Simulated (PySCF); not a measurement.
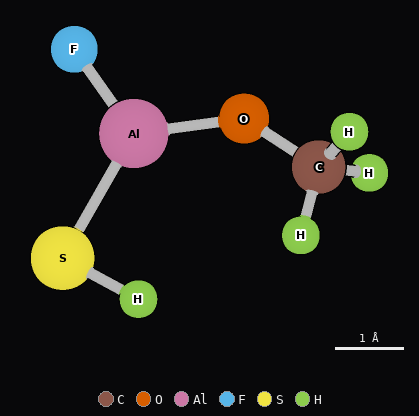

*The structure (ball-and-stick view, seen at a tilt). Sticks mark near contacts.*

# Excited-state calculation of CH4AlFOS

System: CH4AlFOS.
Method: ADC(2)/def2-SVP, RHF (PySCF 2.14.0).

The run did not end well. The geometry comes from this level: PBE0-D4/def2-TZVP.

Input file (input.py)
```python
# C[O][Al]([F])[SH]
from pyscf import gto, scf, adc

molecule = gto.M(
    atom='''
C     -0.717907    -2.671317     0.234326
O      0.717718    -1.007980    -1.224920
Al     1.440160     2.057534    -1.323375
F      3.328942     3.065325    -3.562701
S      0.037417     4.835053     1.338115
H     -1.639904    -1.734580     1.838515
H      0.487738    -4.175350     0.981713
H     -2.189626    -3.543425    -0.927100
H     -1.297297     3.087435     2.613302
''',
    verbose=3,
    max_memory=1860,
    basis='def2-svp',
    unit='bohr',
    spin=0,
)

mf = scf.RHF(molecule)
mf.conv_tol = 0.001
mf.kernel()

myadc = adc.ADC(mf, frozen=13)
myadc.method = 'adc(2)'

myadc.method_type = 'ee'
e, vec, osc, x = myadc.kernel(nroots=3)

roots = e * 27.211386
print('root  energy (eV)  strength')
for i, (w, f) in enumerate(zip(roots, osc), 1):
    print('%3d %10.4f %10.5f' % (i, w, f))
```

Hardware: 1 thread of Arm Neoverse V1, 24 GiB of memory available, shared host.

Launch command:
```bash
OMP_NUM_THREADS=1 python input.py
```

Log
```
converged SCF energy = -853.747057902592
MP2 correlation energy of reference state (a.u.) = -0.69800172

WARN: Davidson iterations for 2 root(s) did not converge!!!

root  energy (eV)  strength
  1     6.4769    0.02368
  2     7.1120    0.03528
  3     7.1403    0.03565
```

Outcome

```json
{"quantity": "outcome", "value": "not converged"}
{"quantity": "SCF energy", "value": "−853.747058 hartree"}
{"quantity": "correlation energy", "value": "−0.698002 hartree"}
{"quantity": "basis functions", "value": "98"}
{"quantity": "HOMO of the SCF reference", "value": "−10.72 eV"}
{"quantity": "LUMO of the SCF reference", "value": "2.45 eV"}
{"quantity": "lowest excitation", "value": "6.48 eV"}
{"quantity": "wall time", "value": "48 s"}
{"quantity": "peak memory", "value": "1.1 GiB"}
```

The run did not converge. Its last values aren't those of a finished run.
